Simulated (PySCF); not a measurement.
**C3H7ClSi: core binding energies at several levels of theory**

Aim: compute the core binding energies of C3H7ClSi (`C[Si]1(Cl)CC1`) at several levels, and see how far they spread and what each costs.

Computed with PySCF 2.14.0, with density-fitted response routines of our own, on a single molecule in the gas phase. Atoms count from 0, in the outputs and in this text.

## (1) The starting structure

12 atoms, charge 0, multiplicity 1; geometry from: GFN2-xTB. The atoms were then displaced at random by about 0.01 Å, so the start is not that level's minimum.

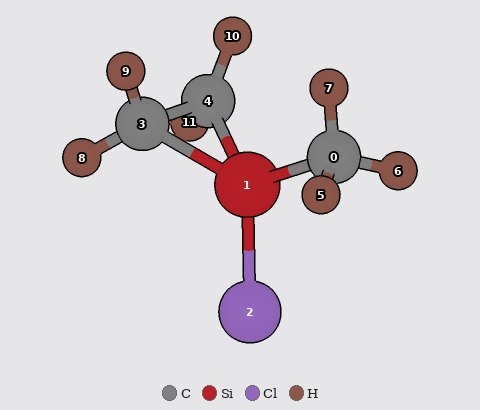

As it starts; carbon grey, silicon red, chlorine purple, hydrogen brown, atoms numbered; sticks join atoms by distance.

## (2) Geometry optimisation at PBE0-D3(BJ)/def2-SVP

Job settings and geometry (Å):

```
{"job": {"xc": "PBE0", "basis": "def2-SVP", "d3": "d3bj", "grid": 1, "shake": 0.01, "kind": "geom"}, "charge": 0, "multiplicity": 1}
C      1.934220    -0.101840    -0.014220
Si     0.139550     0.031750     0.636250
Cl     0.048850     0.171460     2.646350
C     -1.208530     0.804260    -0.380520
C     -1.306160    -0.751960    -0.283490
H      2.484470     0.807260     0.256530
H      2.435100    -0.947480     0.384330
H      1.933080    -0.148630    -1.104840
H     -2.053880     1.337970     0.122240
H     -1.059180     1.189650    -1.357450
H     -1.164610    -1.280680    -1.192590
H     -2.143210    -1.140030     0.278370
```

The run is started by

```bash
$ OMP_NUM_THREADS=1 python probes_run.py task.json out
```

The driver reads the jobs from task.json and runs them one after another.

The log of the run:

```text
step   0  E = -867.51540528  max force = 0.039817
step   1  E = -867.51948605  max force = 0.010672
step   2  E = -867.52128689  max force = 0.003904
step   3  E = -867.52167750  max force = 0.003287
step   4  E = -867.52188839  max force = 0.001898
step   5  E = -867.52198703  max force = 0.001854
step   6  E = -867.52203965  max force = 0.001180
step   7  E = -867.52206808  max force = 0.000655
step   8  E = -867.52208485  max force = 0.000548
step   9  E = -867.52209566  max force = 0.000513
step  10  E = -867.52210432  max force = 0.000422
optimisation converged
```

Run time: 44 s. Hardware: 1 thread of Arm Neoverse V2, shared host; peak memory 0.5 GiB.

The steps of the relaxation:

```tsv
step	energy from step 0 (eV)	largest force component (eV/Å)
0	0.0000	2.0475
1	-0.1110	0.5488
2	-0.1600	0.2008
3	-0.1707	0.1690
4	-0.1764	0.0976
5	-0.1791	0.0953
6	-0.1805	0.0607
7	-0.1813	0.0337
8	-0.1818	0.0282
9	-0.1821	0.0264
10	-0.1823	0.0217
```

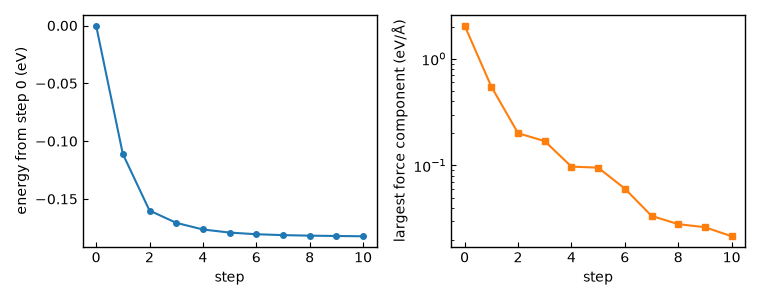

Energy and force, step by step.

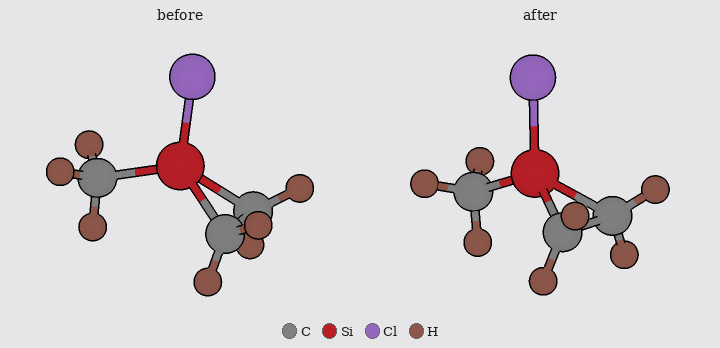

The geometry before (left) and after (right).

Distances of close pairs at the start and the end, largest changes first:

```tsv
bond	before (Å)	after (Å)	change (Å)
C0–Si1	1.914	1.858	-0.056
Si1–Cl2	2.017	2.070	+0.053
Si1–C4	1.884	1.841	-0.044
C0–H6	1.061	1.100	+0.039
C3–H9	1.061	1.097	+0.036
C4–H10	1.061	1.097	+0.035
C3–H8	1.119	1.096	-0.023
Si1–C3	1.857	1.841	-0.016
```

The final coordinates are the input of the step that follows.

```tsv
at the end point	value
rotational constants (GHz, main isotopes)	4.018, 2.533, 1.806
dipole moment (D)	1.83
```

## (3) Core holes by ΔSCF: SCAN, X2C

Job settings and geometry (Å):

```
{"job": {"kind": "xps"}, "charge": 0, "multiplicity": 1}
C      1.708992    -0.755221    -0.323438
Si     0.226326    -0.065923     0.558049
Cl     0.491272    -0.048265     2.610798
C     -0.877096     1.217635    -0.165703
C     -1.496698    -0.214069    -0.072081
H      2.594530    -0.125064    -0.152087
H      1.935774    -1.774423     0.022095
H      1.504284    -0.786069    -1.404517
H     -1.327131     1.977470     0.483096
H     -0.684569     1.599867    -1.175290
H     -1.695827    -0.722320    -1.023189
H     -2.324531    -0.330789     0.636415
```

Level: delta-SCF UKS SCAN, pcX-2 on the ionised atom, pcseg-1 elsewhere, spin-free X2C.

The log of the run:

```text
ground state, core basis on atom 0 (C), 144 functions
  cycle   1  E = -869.95173098  |g| = 5.94e-01
  cycle   2  E = -869.84943585  |g| = 8.25e-01
  cycle   3  E = -870.04440348  |g| = 1.16e-01
  cycle   4  E = -870.04849069  |g| = 3.54e-02
  cycle   5  E = -870.04879715  |g| = 1.03e-02
  cycle   6  E = -870.04882072  |g| = 3.29e-03
  cycle   7  E = -870.04882513  |g| = 9.07e-04
  cycle   8  E = -870.04882721  |g| = 3.53e-04
  E(ground) = -870.09036794 Eh
hole in C 1s of atom 0
  cycle   1  E = -858.79779622  |g| = 1.50e+00
  cycle   2  E = -858.09189407  |g| = 1.80e+00
  cycle   3  E = -859.28509868  |g| = 3.98e-01
  cycle   4  E = -859.32155040  |g| = 2.73e-01
  cycle   5  E = -859.36619715  |g| = 5.47e-02
  cycle   6  E = -859.36753890  |g| = 2.29e-02
  cycle   7  E = -859.36786673  |g| = 6.39e-03
  cycle   8  E = -859.36789470  |g| = 2.14e-03
  cycle   9  E = -859.36789764  |g| = 7.45e-04
  cycle  10  E = -859.36789664  |g| = 2.63e-04
  E(ion) = -859.40780217 Eh   <S^2> = 0.7675   hole on atom = 1.000   binding energy = 290.687 eV
ground state, core basis on atom 1 (Si), 155 functions
  cycle   1  E = -870.14996550  |g| = 2.88e-01
  cycle   2  E = -870.14985658  |g| = 4.95e-02
  cycle   3  E = -870.14954650  |g| = 5.33e-02
  cycle   4  E = -870.15026198  |g| = 8.28e-03
  cycle   5  E = -870.15028122  |g| = 1.30e-03
  cycle   6  E = -870.15028086  |g| = 2.53e-04
  E(ground) = -870.15049199 Eh
hole in Si 1s of atom 1
  cycle   1  E = -801.20075046  |g| = 4.35e+00
  cycle   2  E = -800.95163930  |g| = 2.34e+00
  cycle   3  E = -801.49812689  |g| = 1.09e+00
  cycle   4  E = -802.19530034  |g| = 3.57e-01
  cycle   5  E = -802.26092600  |g| = 1.20e-01
  cycle   6  E = -802.26676786  |g| = 6.14e-02
  cycle   7  E = -802.26879626  |g| = 1.51e-02
  cycle   8  E = -802.26894000  |g| = 5.60e-03
  cycle   9  E = -802.26895982  |g| = 1.91e-03
  cycle  10  E = -802.26896165  |g| = 4.73e-04
  E(ion) = -802.27520780 Eh   <S^2> = 0.7529   hole on atom = 1.000   binding energy = 1846.981 eV
hole in Si 2p of atom 1
  cycle   1  E = -865.86023951  |g| = 1.25e+00
  cycle   2  E = -865.44530258  |g| = 1.37e+00
  cycle   3  E = -866.09381935  |g| = 4.02e-01
  cycle   4  E = -866.18751360  |g| = 1.06e-01
  cycle   5  E = -866.19233499  |g| = 5.52e-02
  cycle   6  E = -866.19399234  |g| = 1.25e-02
  cycle   7  E = -866.19406824  |g| = 5.98e-03
  cycle   8  E = -866.19409400  |g| = 1.87e-03
  cycle   9  E = -866.19409525  |g| = 4.17e-04
  E(ion) = -866.20375940 Eh   <S^2> = 0.7517   hole on atom = 1.002   binding energy = 107.396 eV
  2p3/2 = 107.124 eV   2p1/2 = 107.752 eV
ground state, core basis on atom 2 (Cl), 155 functions
  cycle   1  E = -870.23460136  |g| = 4.86e-01
  cycle   2  E = -870.23444275  |g| = 5.96e-02
  cycle   3  E = -870.23374537  |g| = 7.03e-02
  cycle   4  E = -870.23513181  |g| = 1.25e-02
  cycle   5  E = -870.23516906  |g| = 4.40e-03
  cycle   6  E = -870.23517172  |g| = 5.41e-04
  cycle   7  E = -870.23517329  |g| = 1.67e-04
  E(ground) = -870.26003892 Eh
hole in Cl 1s of atom 2
  cycle   1  E = -765.04118215  |g| = 5.47e+00
  cycle   2  E = -765.42019658  |g| = 2.20e+00
  cycle   3  E = -765.85608932  |g| = 8.96e-01
  cycle   4  E = -766.17800873  |g| = 4.21e-01
  cycle   5  E = -766.27205666  |g| = 1.66e-01
  cycle   6  E = -766.28670138  |g| = 4.53e-02
  cycle   7  E = -766.28760759  |g| = 2.04e-02
  cycle   8  E = -766.28782938  |g| = 2.89e-03
  cycle   9  E = -766.28783212  |g| = 1.37e-03
  cycle  10  E = -766.28783313  |g| = 2.48e-04
  E(ion) = -766.32064141 Eh   <S^2> = 0.7520   hole on atom = 1.000   binding energy = 2828.335 eV
hole in Cl 2p of atom 2
  cycle   1  E = -862.17742791  |g| = 1.71e+00
  cycle   2  E = -862.09163562  |g| = 1.31e+00
  cycle   3  E = -862.53506668  |g| = 4.12e-01
  cycle   4  E = -862.62010919  |g| = 2.02e-01
  cycle   5  E = -862.64275189  |g| = 5.43e-02
  cycle   6  E = -862.64415429  |g| = 2.21e-02
  cycle   7  E = -862.64442628  |g| = 4.11e-03
  cycle   8  E = -862.64443388  |g| = 1.06e-03
  cycle   9  E = -862.64443420  |g| = 2.47e-04
  E(ion) = -862.67769097 Eh   <S^2> = 0.7519   hole on atom = 1.001   binding energy = 206.326 eV
  2p3/2 = 205.743 eV   2p1/2 = 207.397 eV
ground state, core basis on atom 3 (C), 144 functions
  cycle   1  E = -870.05101638  |g| = 5.86e-02
  cycle   2  E = -870.05100820  |g| = 2.12e-02
  cycle   3  E = -870.05102662  |g| = 1.98e-02
  cycle   4  E = -870.05112951  |g| = 3.24e-03
  cycle   5  E = -870.05113052  |g| = 3.23e-04
  E(ground) = -870.09256472 Eh
hole in C 1s of atom 3
  cycle   1  E = -858.80831387  |g| = 1.51e+00
  cycle   2  E = -857.98481880  |g| = 1.91e+00
  cycle   3  E = -859.33910862  |g| = 3.49e-01
  cycle   4  E = -859.38435042  |g| = 1.29e-01
  cycle   5  E = -859.39284651  |g| = 4.72e-02
  cycle   6  E = -859.39404463  |g| = 1.01e-02
  cycle   7  E = -859.39409765  |g| = 6.35e-03
  cycle   8  E = -859.39412615  |g| = 2.03e-03
  cycle   9  E = -859.39412725  |g| = 1.09e-03
  cycle  10  E = -859.39412831  |g| = 3.29e-04
  E(ion) = -859.43406358 Eh   <S^2> = 0.7722   hole on atom = 1.000   binding energy = 290.033 eV
```

Run time: 30 s. Hardware: 1 thread of Arm Neoverse V2, shared host; peak memory 0.54 GiB.

Binding energies by hole, beside the orbital energy of the ground state; the difference holds orbital relaxation and, for a density functional, its self-interaction error:

```tsv
hole	stands for	environment	ΔSCF (eV; 2p as the shell's mean)	−ε (eV)	⟨S²⟩
C1s on C0	C0	methyl carbon bonded to Si	290.69	273.8	0.768
Si1s on Si1	Si1	silicon bonded to 3 C, Cl, in a 3-membered ring	1846.98	1794.0	0.753
Si2p on Si1	Si1	silicon bonded to 3 C, Cl, in a 3-membered ring	107.33	96.8	0.752
Cl1s on Cl2	Cl2	chlorine bonded to Si	2828.34	2763.4	0.752
Cl2p on Cl2	Cl2	chlorine bonded to Si	206.29	193.3	0.752
C1s on C3	C3, C4	three-membered-ring carbon	290.03	273.6	0.772
```

Each hole run stands for the others of its class of like atoms.

With the spin-orbit splitting: Si1 2p3/2 107.12, 2p1/2 107.75 eV; Cl2 2p3/2 205.74, 2p1/2 207.40 eV. The table gives each 2p level as the mean over the whole 2p shell (two parts 2p3/2, one part 2p1/2), which differs a little from the single hole in the log.

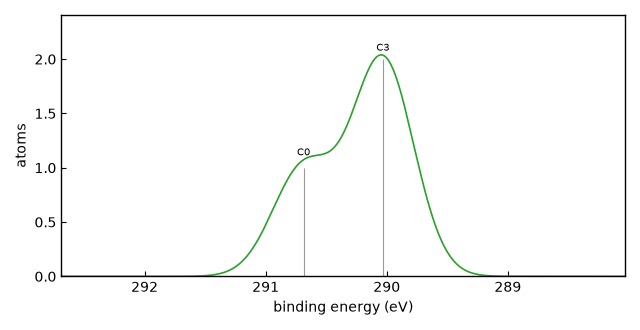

The C1s photoelectron lines, weighted by the number of atoms. Lines are broadened to a width of 0.60 eV (Gaussian).

## (4) Core holes by ΔSCF: B3LYP, X2C

Same as in step 3 but for these lines:

```diff
@@ -1,2 +1,2 @@
-{"job": {"kind": "xps"}, "charge": 0, "multiplicity": 1}
+{"job": {"kind": "xps", "xc": "B3LYP"}, "charge": 0, "multiplicity": 1}
 C      1.708992    -0.755221    -0.323438
```

Level: delta-SCF UKS B3LYP, pcX-2 on the ionised atom, pcseg-1 elsewhere, spin-free X2C.

The log of the run:

```text
ground state, core basis on atom 0 (C), 144 functions
  cycle   1  E = -870.03786096  |g| = 5.11e-01
  cycle   2  E = -869.99502312  |g| = 6.43e-01
  cycle   3  E = -870.10788228  |g| = 7.37e-02
  cycle   4  E = -870.10931719  |g| = 2.48e-02
  cycle   5  E = -870.10947954  |g| = 5.39e-03
  cycle   6  E = -870.10948558  |g| = 1.29e-03
  cycle   7  E = -870.10948679  |g| = 2.79e-04
  E(ground) = -870.10894255 Eh
hole in C 1s of atom 0
  cycle   1  E = -858.86155256  |g| = 1.51e+00
  cycle   2  E = -858.33706770  |g| = 1.72e+00
  cycle   3  E = -859.37900043  |g| = 3.05e-01
  cycle   4  E = -859.40491326  |g| = 1.82e-01
  cycle   5  E = -859.42385827  |g| = 2.96e-02
  cycle   6  E = -859.42428038  |g| = 1.06e-02
  cycle   7  E = -859.42435311  |g| = 2.04e-03
  cycle   8  E = -859.42435670  |g| = 8.65e-04
  cycle   9  E = -859.42435655  |g| = 3.45e-04
  E(ion) = -859.42384700 Eh   <S^2> = 0.7598   hole on atom = 1.000   binding energy = 290.756 eV
ground state, core basis on atom 1 (Si), 155 functions
  cycle   1  E = -870.18232868  |g| = 1.66e-01
  cycle   2  E = -870.18234196  |g| = 4.59e-02
  cycle   3  E = -870.18240712  |g| = 3.30e-02
  cycle   4  E = -870.18265506  |g| = 5.70e-03
  cycle   5  E = -870.18266340  |g| = 1.15e-03
  cycle   6  E = -870.18266256  |g| = 1.09e-04
  E(ground) = -870.18236503 Eh
hole in Si 1s of atom 1
  cycle   1  E = -801.27089387  |g| = 4.39e+00
  cycle   2  E = -801.25441373  |g| = 2.22e+00
  cycle   3  E = -801.84074452  |g| = 9.26e-01
  cycle   4  E = -802.30164120  |g| = 3.13e-01
  cycle   5  E = -802.35484771  |g| = 8.00e-02
  cycle   6  E = -802.35772854  |g| = 3.20e-02
  cycle   7  E = -802.35824760  |g| = 7.29e-03
  cycle   8  E = -802.35828324  |g| = 1.59e-03
  cycle   9  E = -802.35828443  |g| = 4.73e-04
  E(ion) = -802.35802180 Eh   <S^2> = 0.7520   hole on atom = 1.000   binding energy = 1845.594 eV
hole in Si 2p of atom 1
  cycle   1  E = -865.89966451  |g| = 1.24e+00
  cycle   2  E = -865.65507727  |g| = 1.24e+00
  cycle   3  E = -866.17683816  |g| = 3.16e-01
  cycle   4  E = -866.23411395  |g| = 8.00e-02
  cycle   5  E = -866.23701137  |g| = 3.58e-02
  cycle   6  E = -866.23769605  |g| = 6.75e-03
  cycle   7  E = -866.23772296  |g| = 1.39e-03
  cycle   8  E = -866.23772275  |g| = 6.47e-04
  cycle   9  E = -866.23772278  |g| = 1.68e-04
  E(ion) = -866.23747815 Eh   <S^2> = 0.7522   hole on atom = 1.002   binding energy = 107.346 eV
  2p3/2 = 107.076 eV   2p1/2 = 107.699 eV
ground state, core basis on atom 2 (Cl), 155 functions
  cycle   1  E = -870.29409765  |g| = 2.64e-01
  cycle   2  E = -870.29415017  |g| = 4.84e-02
  cycle   3  E = -870.29410173  |g| = 4.03e-02
  cycle   4  E = -870.29450947  |g| = 9.12e-03
  cycle   5  E = -870.29453051  |g| = 2.42e-03
  cycle   6  E = -870.29453143  |g| = 2.50e-04
  E(ground) = -870.29392495 Eh
hole in Cl 1s of atom 2
  cycle   1  E = -765.19325575  |g| = 5.52e+00
  cycle   2  E = -765.74889390  |g| = 2.12e+00
  cycle   3  E = -766.23310271  |g| = 6.88e-01
  cycle   4  E = -766.38620392  |g| = 3.16e-01
  cycle   5  E = -766.43889897  |g| = 1.06e-01
  cycle   6  E = -766.44445943  |g| = 1.85e-02
  cycle   7  E = -766.44462054  |g| = 7.27e-03
  cycle   8  E = -766.44464802  |g| = 8.01e-04
  cycle   9  E = -766.44464898  |g| = 1.88e-04
  E(ion) = -766.44408945 Eh   <S^2> = 0.7512   hole on atom = 1.000   binding energy = 2825.898 eV
hole in Cl 2p of atom 2
  cycle   1  E = -862.25962822  |g| = 1.66e+00
  cycle   2  E = -862.32699693  |g| = 1.20e+00
  cycle   3  E = -862.68506914  |g| = 2.58e-01
  cycle   4  E = -862.71252904  |g| = 1.48e-01
  cycle   5  E = -862.72473457  |g| = 2.89e-02
  cycle   6  E = -862.72512852  |g| = 9.03e-03
  cycle   7  E = -862.72517092  |g| = 8.64e-04
  cycle   8  E = -862.72517026  |g| = 3.32e-04
  E(ion) = -862.72461007 Eh   <S^2> = 0.7520   hole on atom = 1.001   binding energy = 205.972 eV
  2p3/2 = 205.328 eV   2p1/2 = 206.978 eV
ground state, core basis on atom 3 (C), 144 functions
  cycle   1  E = -870.11127871  |g| = 4.35e-02
  cycle   2  E = -870.11123835  |g| = 2.20e-02
  cycle   3  E = -870.11127723  |g| = 1.80e-02
  cycle   4  E = -870.11136267  |g| = 1.96e-03
  cycle   5  E = -870.11136524  |g| = 4.23e-04
  E(ground) = -870.11062392 Eh
hole in C 1s of atom 3
  cycle   1  E = -858.87346206  |g| = 1.52e+00
  cycle   2  E = -858.20865063  |g| = 1.85e+00
  cycle   3  E = -859.41716022  |g| = 2.77e-01
  cycle   4  E = -859.44695455  |g| = 8.59e-02
  cycle   5  E = -859.45069660  |g| = 2.61e-02
  cycle   6  E = -859.45107656  |g| = 3.72e-03
  cycle   7  E = -859.45108604  |g| = 1.84e-03
  cycle   8  E = -859.45108932  |g| = 8.56e-04
  cycle   9  E = -859.45109010  |g| = 3.33e-04
  E(ion) = -859.45042763 Eh   <S^2> = 0.7614   hole on atom = 1.000   binding energy = 290.079 eV
```

Run time: 37 s. Hardware: 1 thread of Arm Neoverse V2, shared host; peak memory 0.63 GiB.

The holes in one table. −ε is the ground-state orbital energy:

```tsv
hole	stands for	environment	ΔSCF (eV; 2p as the shell's mean)	−ε (eV)	⟨S²⟩
C1s on C0	C0	methyl carbon bonded to Si	290.76	277.2	0.760
Si1s on Si1	Si1	silicon bonded to 3 C, Cl, in a 3-membered ring	1845.59	1803.6	0.752
Si2p on Si1	Si1	silicon bonded to 3 C, Cl, in a 3-membered ring	107.28	99.4	0.752
Cl1s on Cl2	Cl2	chlorine bonded to Si	2825.90	2771.8	0.751
Cl2p on Cl2	Cl2	chlorine bonded to Si	205.88	196.0	0.752
C1s on C3	C3, C4	three-membered-ring carbon	290.08	276.9	0.761
```

Each hole run stands for the others of its class of like atoms.

With the spin-orbit splitting: Si1 2p3/2 107.08, 2p1/2 107.70 eV; Cl2 2p3/2 205.33, 2p1/2 206.98 eV. The table gives each 2p level as the mean over the whole 2p shell (two parts 2p3/2, one part 2p1/2), which differs a little from the single hole in the log.

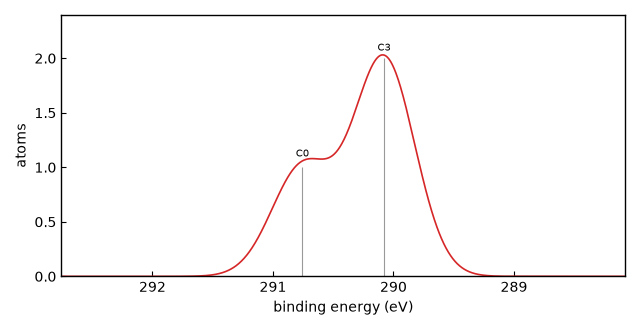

The C1s photoelectron lines, weighted by the number of atoms. Lines are broadened to a width of 0.60 eV (Gaussian).

[end of part 1 of 4]
